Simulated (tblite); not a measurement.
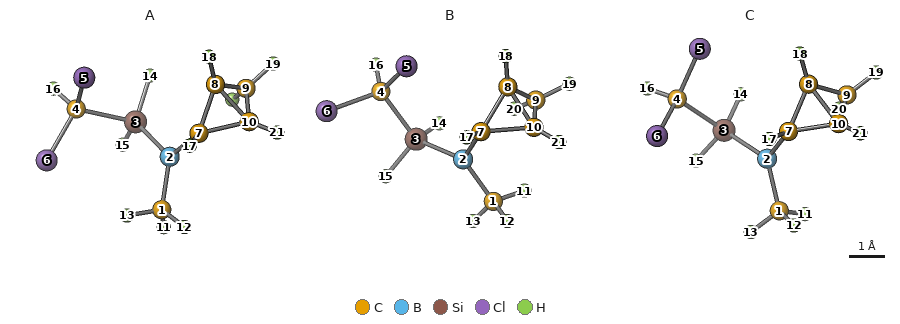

3 geometries from one relaxation of C6H11BCl2Si, in shuffled order. The picture is a ball-and-stick view, seen at a tilt.

Computed with tblite, GFN2-xTB geometry optimisation, gas phase. 

**Order the frames from highest to lowest energy.**

B, C, A. They are steps 0, 94, 229, at +1.156 eV, +0.036 eV relative to the last. After 229 geometry steps the energy has fallen by 1.156 eV. The atom that moves furthest after the best rigid fit is H11 (2.08 Å). By element the largest moves are H 2.08 Å, Cl 1.59 Å, C 1.06 Å, Si 0.81 Å, B 0.25 Å. Among the contacts that change: Si3–C4 1.850 → 1.948 Å, C8–C10 1.414 → 1.474 Å, C4–H16 1.136 → 1.088 Å, C7–C10 1.561 → 1.514 Å. Bond angles that change, for instance: B2–C7–C10 107.4° → 126.6°, B2–Si3–H14 107.3° → 121.0°, B2–C7–H17 120.5° → 111.7°. Among other motions, torsion angles change about Si3–C4 by about 40°. The run took 5.2 s on 1 thread of Arm Neoverse N1 (shared host).
